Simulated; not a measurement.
# C2H9NOSi: molecular dynamics

Purpose: to follow the molecule's vibrations and see whether its bonds hold. The start is relaxed first. Runs: 250 steps of 0.5 fs under a Langevin thermostat at 1500 K; 250 steps of 1 fs at constant energy, with velocities drawn for 400 K. SMILES of the start: CN(C)[SiH2]O.

Program: an electronic-structure code. Level of theory: RKS BLYP/6-31G. These are calculated values, not measurements.

### Step 1. The structure to begin with

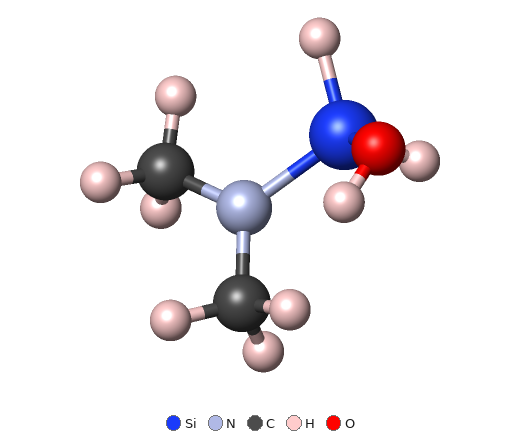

Start, viewed from a chosen angle; silicon blue, nitrogen light blue, carbon dark grey, hydrogen pink, oxygen red.

As a file:

```xyz
14

Si    0.0000    0.0000    0.0000
N     0.0000    0.0000    1.8200
C    -1.2162   -0.3762    2.5550
H    -1.8642   -0.9999    1.9045
H    -0.9378   -0.9533    3.4614
H    -1.7663    0.5401    2.8549
C     1.2162    0.3762    2.5550
H     1.4641   -0.4163    3.2916
H     2.0585    0.4943    1.8418
H     1.0457    1.3351    3.0874
H     1.3768    0.0000   -0.4862
H    -0.6877    1.1914   -0.4862
O    -0.7913   -1.3709   -0.5594
H    -1.2459   -1.8365    0.2129
```

### Step 2. Relaxing the start

input.yaml

```yaml
crystal:
  periodic: [false, false, false]
  atoms:
    - { symbol: Si, position_ang: [0.0, 0.0, 0.0] }
    - { symbol: "N", position_ang: [0.0, 0.0, 1.82] }
    - { symbol: C, position_ang: [-1.2162, -0.3762, 2.555] }
    - { symbol: H, position_ang: [-1.8642, -0.9999, 1.9045] }
    - { symbol: H, position_ang: [-0.9378, -0.9533, 3.4614] }
    - { symbol: H, position_ang: [-1.7663, 0.5401, 2.8549] }
    - { symbol: C, position_ang: [1.2162, 0.3762, 2.555] }
    - { symbol: H, position_ang: [1.4641, -0.4163, 3.2916] }
    - { symbol: H, position_ang: [2.0585, 0.4943, 1.8418] }
    - { symbol: H, position_ang: [1.0457, 1.3351, 3.0874] }
    - { symbol: H, position_ang: [1.3768, 0.0, -0.4862] }
    - { symbol: H, position_ang: [-0.6877, 1.1914, -0.4862] }
    - { symbol: O, position_ang: [-0.7913, -1.3709, -0.5594] }
    - { symbol: H, position_ang: [-1.2459, -1.8365, 0.2129] }
basis:
  gaussian: { orbitals: "6-31G" }
hamiltonian:
  xc: blyp
relax:
  f_tol: 0.02
  max_steps: 40
```

Command:

```
dft run input.yaml --threads 1 --pin off --max-ram 2048MiB --backend cpu --events-out ev --progress --plain --runs-dir out
```

Standard output, shortened:

```text
Warning: RAYON_NUM_THREADS=1 ignored (pool sized by the plan → 1); use --threads N
[...]
Functional definition: BLYP
[...]
970 factors; integrals over basis functions are off by at most 1.6e-4 eV
[...]
mean field -13630.18328618 eV, -500.8999968971 hartree, gradient 3.9e-5 eV, S^2 0.000000; 0 other end points of the search recorded, 0 dependent functions left out
[...]
reference -13630.18361592 eV, -500.9000090149 hartree; 25, 25 occupied and 42, 42 virtual orbitals, 970 factors
relax step   1: F+E_penalty+E_count = -13630.18328618 eV  Δ(F+E_penalty+E_count) = +0.000e0 eV  max|allowed force component| = 2.135e0 eV/Å  Δτ_max = 0.0000 Å  (26 SCF iters, accepted)
[...]
relax step   4: F+E_penalty+E_count = -13630.60658142 eV  Δ(F+E_penalty+E_count) = -4.414e-2 eV  max|allowed force component| = 3.646e-1 eV/Å  Δτ_max = 0.2000 Å  (27 SCF iters, accepted)
[...]
relax step   7: F+E_penalty+E_count = -13630.71514817 eV  Δ(F+E_penalty+E_count) = -1.932e-2 eV  max|allowed force component| = 2.404e-1 eV/Å  Δτ_max = 0.1996 Å  (26 SCF iters, accepted)
[...]
relax step  10: F+E_penalty+E_count = -13630.76967038 eV  Δ(F+E_penalty+E_count) = -2.651e-2 eV  max|allowed force component| = 2.044e-1 eV/Å  Δτ_max = 0.1995 Å  (27 SCF iters, accepted)
[...]
relax step  13: F+E_penalty+E_count = -13630.77983499 eV  Δ(F+E_penalty+E_count) = -3.603e-3 eV  max|allowed force component| = 6.131e-2 eV/Å  Δτ_max = 0.0958 Å  (27 SCF iters, accepted)
[...]
reference -13630.78081087 eV, -500.9219555243 hartree; 25, 25 occupied and 42, 42 virtual orbitals, 970 factors
Total energy: -13630.78081087 eV, -500.9219555243 hartree
Atom 0 at    -0.223422    -0.083796     0.050674 Å, force    -0.002491     0.002128     0.002476 eV/Å
Atom 1 at    -0.100488     0.132211     1.813729 Å, force    -0.004763    -0.001495     0.004298 eV/Å
Atom 2 at    -1.291674     0.088699     2.690131 Å, force     0.010010     0.002712     0.001270 eV/Å
Atom 3 at    -2.208290     0.176487     2.085871 Å, force     0.001259     0.001775    -0.002924 eV/Å
Atom 4 at    -1.351503    -0.853660     3.272841 Å, force    -0.001329    -0.000970    -0.001041 eV/Å
Atom 5 at    -1.269268     0.930368     3.410088 Å, force    -0.001226     0.000784     0.000453 eV/Å
Atom 6 at     1.188968     0.140530     2.535789 Å, force    -0.015034    -0.000175    -0.005686 eV/Å
Atom 7 at     1.351748    -0.788541     3.121524 Å, force     0.003422    -0.001883     0.000671 eV/Å
Atom 8 at     2.020791     0.250609     1.822015 Å, force     0.003109     0.000376    -0.000258 eV/Å
Atom 9 at     1.228392     0.992564     3.242717 Å, force     0.003546     0.000166     0.002718 eV/Å
Atom 10 at     1.078777     0.474474    -0.484165 Å, force     0.000068     0.001500    -0.001049 eV/Å
Atom 11 at    -1.468602     0.613872    -0.410035 Å, force     0.001723    -0.002641     0.000184 eV/Å
Atom 12 at    -0.498391    -1.697921    -0.595077 Å, force    -0.003373     0.001433    -0.000985 eV/Å
Atom 13 at     0.194861    -2.391896    -0.503402 Å, force     0.005080    -0.003710    -0.000128 eV/Å
Dipole moment:     0.327257    -0.001955     0.372478 e Å
```

Wall time 76 s (1 thread of Arm Neoverse V1, shared host); peak memory 0.17 GiB.

Step by step:

```
step  energy from step 1 (eV)  largest force component (eV/Å)
   1                   0.0000                          2.1346
   2                  -0.2897                          1.0782
   3                  -0.3792                          0.4711
   4                  -0.4233                          0.3646
   5                  -0.4478                          1.2381
   6                  -0.5125                          0.2870
   7                  -0.5319                          0.2404
   8                  -0.5443                          0.5759
   9                  -0.5599                          0.4783
  10                  -0.5864                          0.2044
 11x                  -0.5373                          0.8795
  12                  -0.5929                          0.1024
  13                  -0.5965                          0.0613
 14x                  -0.5796                          0.6364
  15                  -0.5972                          0.0150
```

Step 1 is the start. 2 steps were tried and not accepted (11, 14; marked x where the table lists them).

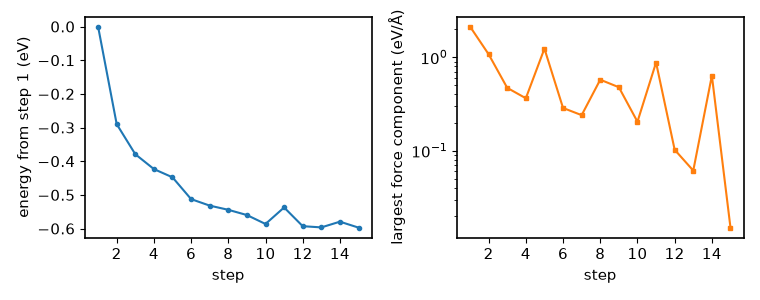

How energy and force went from step to step.

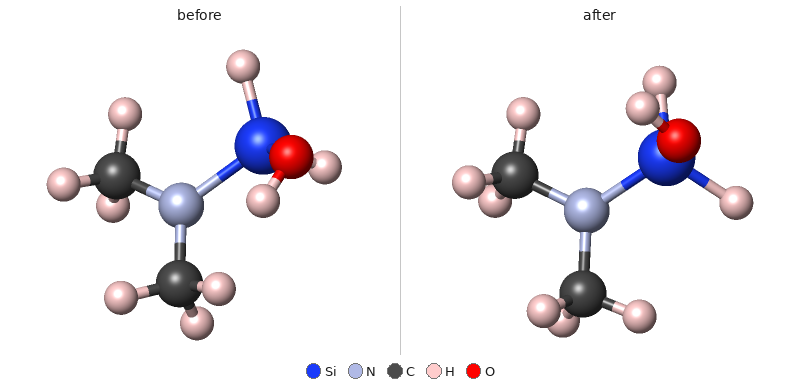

Before and after, at one scale.

After: Bond lengths: Si1–N2 1.780 Å, N2–C3 1.479 Å, C3–H4 1.101 Å, C3–H5 1.110 Å, C3–H6 1.108 Å, N2–C7 1.478 Å, C7–H8 1.110 Å, C7–H9 1.102 Å, C7–H10 1.108 Å, Si1–H11 1.514 Å, Si1–H12 1.500 Å, Si1–O13 1.760 Å, O13–H14 0.985 Å. Angles (14 of 22 angles, heavy atoms first): Si1–N2–C3 121.8°, Si1–N2–C7 123.0°, C3–N2–C7 114.4°, N2–Si1–O13 119.0°, N2–Si1–H11 104.2°, N2–Si1–H12 107.8°, H11–Si1–O13 110.0°, H12–Si1–O13 100.6°, N2–C3–H4 110.0°, N2–C3–H5 112.3°, N2–C3–H6 110.3°, N2–C7–H8 112.4°, N2–C7–H9 110.0°, N2–C7–H10 110.3°.

### Step 3. Run 1

250 steps of 0.5 fs under a Langevin thermostat at 1500 K, from the relaxed start.

input.yaml

```yaml
crystal:
  periodic: [false, false, false]
  atoms:
    - { symbol: Si, position_ang: [-0.223422, -0.083796, 0.050674] }
    - { symbol: "N", position_ang: [-0.100488, 0.132211, 1.813729] }
    - { symbol: C, position_ang: [-1.291674, 0.088699, 2.690131] }
    - { symbol: H, position_ang: [-2.20829, 0.176487, 2.085871] }
    - { symbol: H, position_ang: [-1.351503, -0.85366, 3.272841] }
    - { symbol: H, position_ang: [-1.269268, 0.930368, 3.410088] }
    - { symbol: C, position_ang: [1.188968, 0.14053, 2.535789] }
    - { symbol: H, position_ang: [1.351748, -0.788541, 3.121524] }
    - { symbol: H, position_ang: [2.020791, 0.250609, 1.822015] }
    - { symbol: H, position_ang: [1.228392, 0.992564, 3.242717] }
    - { symbol: H, position_ang: [1.078777, 0.474474, -0.484165] }
    - { symbol: H, position_ang: [-1.468602, 0.613872, -0.410035] }
    - { symbol: O, position_ang: [-0.498391, -1.697921, -0.595077] }
    - { symbol: H, position_ang: [0.194861, -2.391896, -0.503402] }
basis:
  gaussian: { orbitals: "6-31G" }
hamiltonian:
  xc: blyp
md:
  timestep: 0.5
  n_steps: 250
  ensemble: nvt_langevin
  temperature: 1500.0
  initial_velocities: maxwell_boltzmann
  seed: 699138
  friction: 0.001
```

Command:

```
dft run input.yaml --threads 1 --pin off --max-ram 2048MiB --backend cpu --events-out ev --progress --plain --runs-dir out
```

Standard output, shortened:

```text
Warning: RAYON_NUM_THREADS=1 ignored (pool sized by the plan → 1); use --threads N
[...]
[... 1 set-up line as earlier in the session ...]
[...]
971 factors; integrals over basis functions are off by at most 1.5e-4 eV
[...]
mean field -13630.78044036 eV, -500.9219419084 hartree, gradient 4.6e-5 eV, S^2 0.000000; 0 other end points of the search recorded, 0 dependent functions left out
[...]
reference -13630.78077442 eV, -500.9219541851 hartree; 25, 25 occupied and 42, 42 virtual orbitals, 971 factors
md step     0: t =     0.00 fs  T =  1392.9 K  F+E_penalty+E_count = -13630.78044036 eV  E_kin = 2.520570 eV  (26 SCF iters)
[...]
md step    31: t =    15.50 fs  T =   767.5 K  F+E_penalty+E_count = -13629.53923390 eV  E_kin = 1.388933 eV  (29 SCF iters)
[...]
md step    62: t =    31.00 fs  T =   682.5 K  F+E_penalty+E_count = -13629.32241195 eV  E_kin = 1.235071 eV  (29 SCF iters)
[...]
md step    93: t =    46.50 fs  T =   916.0 K  F+E_penalty+E_count = -13629.80338934 eV  E_kin = 1.657692 eV  (28 SCF iters)
[...]
md step   122: t =    61.00 fs  T =   675.6 K  F+E_penalty+E_count = -13629.33970455 eV  E_kin = 1.222586 eV  (28 SCF iters)
md step   123: t =    61.50 fs  T =   675.1 K  F+E_penalty+E_count = -13629.34108087 eV  E_kin = 1.221688 eV  (28 SCF iters)
```

### Step 4. More of the same log: dynamics from the start

The log, continued, shortened:

```text
md step   124: t =    62.00 fs  T =   696.9 K  F+E_penalty+E_count = -13629.37344917 eV  E_kin = 1.261171 eV  (28 SCF iters)
[...]
md step   155: t =    77.50 fs  T =   754.6 K  F+E_penalty+E_count = -13629.43857404 eV  E_kin = 1.365548 eV  (28 SCF iters)
[...]
md step   186: t =    93.00 fs  T =   831.0 K  F+E_penalty+E_count = -13629.46450322 eV  E_kin = 1.503764 eV  (28 SCF iters)
[...]
md step   217: t =   108.50 fs  T =   742.7 K  F+E_penalty+E_count = -13629.34801637 eV  E_kin = 1.344021 eV  (28 SCF iters)
[...]
md step   248: t =   124.00 fs  T =   820.7 K  F+E_penalty+E_count = -13629.50058987 eV  E_kin = 1.485232 eV  (30 SCF iters)
md step   249: t =   124.50 fs  T =   754.6 K  F+E_penalty+E_count = -13629.38288501 eV  E_kin = 1.365536 eV  (29 SCF iters)
[...]
Atom 4 at    -2.124466     0.808332     2.529939 Å, force     0.942456     1.296727    -1.432876 eV/Å
Atom 5 at    -1.226114     2.259468     1.609644 Å, force    -0.500717    -1.029212    -0.238673 eV/Å
Atom 6 at     0.780709     0.852142     2.748234 Å, force    -2.348316     1.000345    -2.030574 eV/Å
Atom 7 at     0.662133     0.578604     3.729722 Å, force    -0.760988    -1.912323     2.832331 eV/Å
Atom 8 at     1.706787     0.588600     2.413889 Å, force     3.190093    -0.774311    -0.744057 eV/Å
Atom 9 at     0.756814     1.938492     2.911232 Å, force    -0.195569     0.687987    -1.047089 eV/Å
Atom 10 at     1.796522    -1.066847     0.321816 Å, force    -1.444949     0.309353    -0.409675 eV/Å
Atom 11 at    -0.039300     0.640267    -0.842514 Å, force     0.676526    -0.288663    -0.445749 eV/Å
Atom 12 at    -1.042755    -1.522114    -0.501432 Å, force     1.215601     1.138415    -0.710281 eV/Å
Atom 13 at    -1.480926    -2.203981    -0.007066 Å, force    -0.582687    -1.363557     1.025679 eV/Å
Dipole moment:     0.121106    -0.007240     0.289110 e Å
```

It took 18 min on 1 thread of Arm Neoverse V1, shared host; peak memory 0.12 GiB.

### Step 5. The trajectory

The trajectory, every 18 steps (energies from step 0):

```
time (fs)  T (K)  potential energy change (meV/atom)
      0.0   1393                                 0.0
      9.0    643                               106.0
     18.0    706                                97.0
     27.0    702                                98.7
     36.0    710                                96.6
     45.0    860                                77.4
     54.0    736                                97.0
     63.0    752                                93.3
     72.0    666                               105.1
     81.0    922                                82.9
     90.0    882                                85.0
     99.0    932                                83.8
    108.0    790                                97.9
    117.0    846                                84.1
    125.0    712                               106.3
```

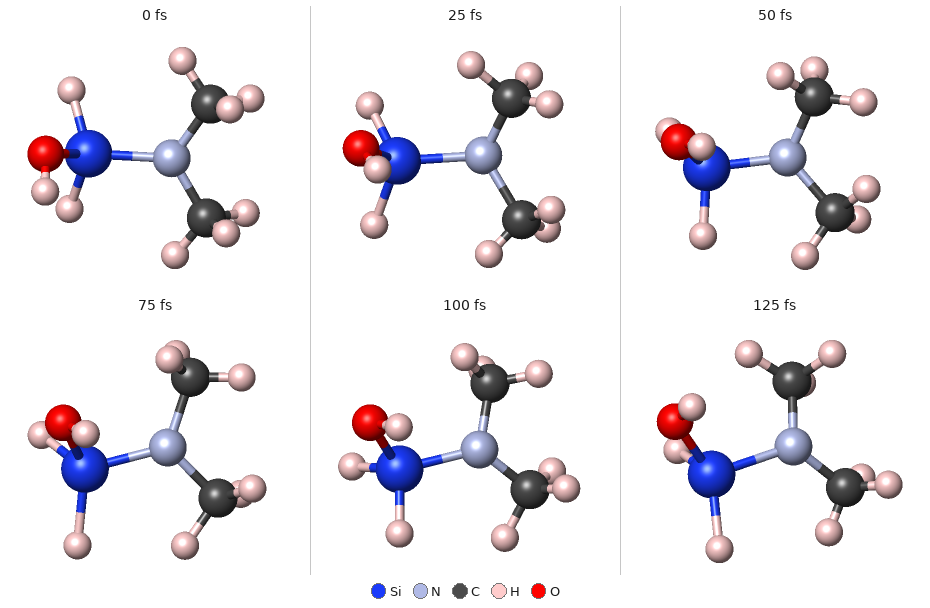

The system at six times, viewed from a chosen angle. Sticks join atoms within a bonding distance in each frame.

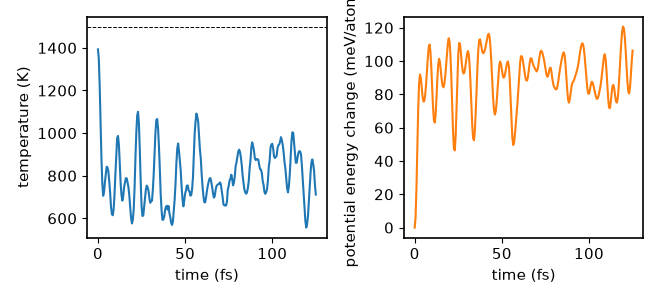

Time series of the run, each on its own scale. The dashed line is the set temperature.

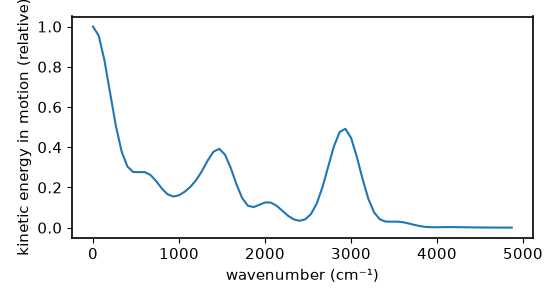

Power spectrum of the mass-weighted velocities; a run of 125 fs resolves no finer than about 530 cm⁻¹.

### Step 6. Snapshots as a file

Positions (Å) and forces (eV/Å):

```xyz
14
time_fs=18.0 T=706 dE=1.3577
Si   -0.070   -0.061    0.028   -3.254   -1.143    0.702
N    -0.121    0.268    1.801    1.178   -0.902    1.636
C    -1.442    0.082    2.574    0.375    2.527    0.979
H    -2.215   -0.221    1.907   -0.740   -0.392   -1.137
H    -1.443   -0.693    3.382    0.571    0.526   -0.210
H    -1.870    1.143    3.004    1.261   -2.169   -0.547
C     1.183    0.135    2.590    2.033   -1.940    0.858
H     1.283   -0.646    3.425   -1.484   -0.113   -0.703
H     2.125   -0.307    2.004   -1.856    1.420    0.106
H     1.573    0.952    3.243   -0.593    0.858   -1.097
H     1.105    0.436   -0.591    1.681    0.428   -0.507
H    -1.325    0.655   -0.384    0.119    0.130   -0.346
O    -0.612   -1.721   -0.513    1.114   -0.274    0.905
H    -0.183   -2.533   -0.061   -0.405    1.044   -0.639
14
time_fs=35.5 T=831 dE=1.1606
Si   -0.067   -0.066    0.013   -0.122    0.008    0.877
N    -0.050    0.326    1.795   -2.122   -0.365   -1.044
C    -1.424    0.161    2.376    0.442   -3.238   -0.015
H    -2.079   -0.574    1.743    0.840    1.255    0.675
H    -1.288   -0.387    3.327   -0.098   -0.169    0.167
H    -1.996    0.995    2.649   -0.796    2.084   -0.037
C     1.103    0.132    2.664   -1.481    2.304    3.736
H     0.920   -0.465    3.655   -0.321    0.322   -1.567
H     1.855   -0.338    2.158    2.543   -1.248   -1.528
H     1.482    1.128    3.126   -0.229   -0.969   -0.857
H     1.314   -0.074   -0.202    2.485    0.133   -0.547
H    -0.682    0.836   -1.011   -0.481    0.100    0.279
O    -0.657   -1.648   -0.401   -0.544   -1.299    0.649
H    -0.505   -2.444    0.211   -0.116    1.080   -0.789
14
time_fs=53.5 T=710 dE=1.3967
Si    0.108   -0.107    0.007   -2.357   -0.331    0.429
N    -0.116    0.307    1.701    1.486   -0.665    1.154
C    -1.447    0.220    2.305   -0.424    4.573   -0.732
H    -2.046   -0.509    1.836   -1.137   -1.060   -0.801
H    -1.468    0.056    3.384    0.281    0.041    0.346
H    -1.885    1.344    2.075   -0.067   -2.457    0.926
C     1.049    0.227    2.728    0.509   -0.480   -5.410
H     0.553   -0.268    3.477   -0.095   -1.868    2.674
H     1.909   -0.320    2.101   -1.281    0.913    2.056
H     1.320    1.213    3.002    0.771    1.297    0.556
H     1.484   -0.276   -0.144    2.433   -0.131   -0.386
H    -0.514    0.889   -0.913   -0.084    0.003   -0.291
O    -0.801   -1.587   -0.303   -0.266   -1.010    0.386
H    -0.819   -2.357    0.366    0.231    1.176   -0.906
14
time_fs=71.5 T=701 dE=1.4265
Si    0.273   -0.215   -0.029   -2.515    0.772    0.981
N    -0.116    0.215    1.726   -0.061    0.585   -1.209
C    -1.604    0.473    2.188    3.648   -4.816    1.550
H    -2.119   -0.483    1.856   -0.108    1.273    0.445
H    -1.461    0.492    3.306   -0.746    0.035   -0.680
H    -2.005    1.335    1.832   -1.368    2.913   -1.339
C     0.996    0.370    2.708   -1.293   -0.200    0.781
H     0.679   -0.405    3.630    1.443    2.280   -1.561
H     1.890    0.040    2.146    0.197   -0.291    0.657
H     1.208    1.502    2.957   -0.502   -1.846    0.447
H     1.740   -0.189   -0.291    0.460   -0.524    0.291
H    -0.331    0.706   -1.056    0.072    0.143   -0.064
O    -0.945   -1.523   -0.263    1.087   -1.315    0.703
H    -0.802   -2.291    0.411   -0.315    0.991   -1.003
14
time_fs=89.5 T=918 dE=1.1393
Si    0.236   -0.278   -0.017    1.124   -1.025    1.651
N    -0.132    0.166    1.690   -0.029    0.443   -0.569
C    -1.498    0.640    1.998   -1.186    1.742   -1.180
H    -2.343   -0.020    1.613    1.093    0.144    0.601
H    -1.542    0.795    3.086   -0.510   -0.046    0.028
H    -1.777    1.694    1.466    0.685   -1.562    1.112
C     0.884    0.505    2.717    1.450    1.504   -4.080
H     0.873   -0.119    3.492   -0.890   -2.643    4.044
H     1.958    0.390    2.416   -0.546   -0.109   -0.878
H     0.847    1.536    2.968   -0.376    1.429    0.844
H     1.611   -0.907    0.345   -0.129    0.444   -0.788
H     0.140    0.634   -1.231   -0.093   -0.080    0.242
O    -0.946   -1.500   -0.268   -0.761   -1.129   -0.676
H    -0.989   -2.332    0.286    0.168    0.886   -0.350
14
time_fs=107.0 T=865 dE=1.2330
Si    0.253   -0.374    0.088    1.138   -1.479   -2.365
N    -0.143    0.189    1.678    0.174    1.135    2.052
C    -1.441    0.889    1.813   -1.511   -1.348   -0.487
H    -2.197    0.404    1.193   -0.131   -0.712   -0.419
H    -1.952    0.866    2.793    0.854    0.161    0.322
H    -1.430    1.856    1.369    0.363    1.770    0.081
C     0.802    0.684    2.684    2.590   -0.248    3.700
H     0.818    0.116    3.795   -0.788    0.727   -2.370
H     1.970    0.560    2.502   -2.175    0.422   -0.599
H     0.588    1.774    3.037    0.381   -1.267   -1.010
H     1.727   -0.984   -0.083   -1.018    0.387    0.695
H     0.212    0.610   -1.050   -0.263    0.250    0.025
O    -1.027   -1.530   -0.416    0.817    1.254   -0.361
H    -1.183   -2.161    0.298   -0.431   -1.052    0.736
14
time_fs=125.0 T=712 dE=1.4879
Si    0.277   -0.516    0.089   -0.075    1.194    1.661
N    -0.200    0.292    1.736   -0.051    0.702   -0.950
C    -1.465    1.144    1.588   -1.040   -1.799    1.986
H    -2.115    0.762    0.730    0.975    0.839    0.504
H    -2.124    0.808    2.530    0.943    1.297   -1.433
H    -1.226    2.260    1.610   -0.501   -1.029   -0.239
C     0.781    0.852    2.748   -2.348    1.000   -2.031
H     0.662    0.579    3.730   -0.761   -1.912    2.832
H     1.707    0.589    2.414    3.190   -0.774   -0.744
H     0.757    1.938    2.911   -0.196    0.688   -1.047
H     1.796   -1.067    0.322   -1.445    0.309   -0.410
H    -0.039    0.640   -0.843    0.676   -0.289   -0.446
O    -1.043   -1.522   -0.501    1.216    1.138   -0.710
H    -1.481   -2.204   -0.007   -0.583   -1.364    1.026
```

On run 1: Against a set 1500 K the second half averages 813 K with a spread of 97 K; 92 meV/atom has gone into potential energy, and a thermostat that acts over some 1000 fs has not made it up in 125 fs. No bond forms or breaks.

[end of part 1 of 2]
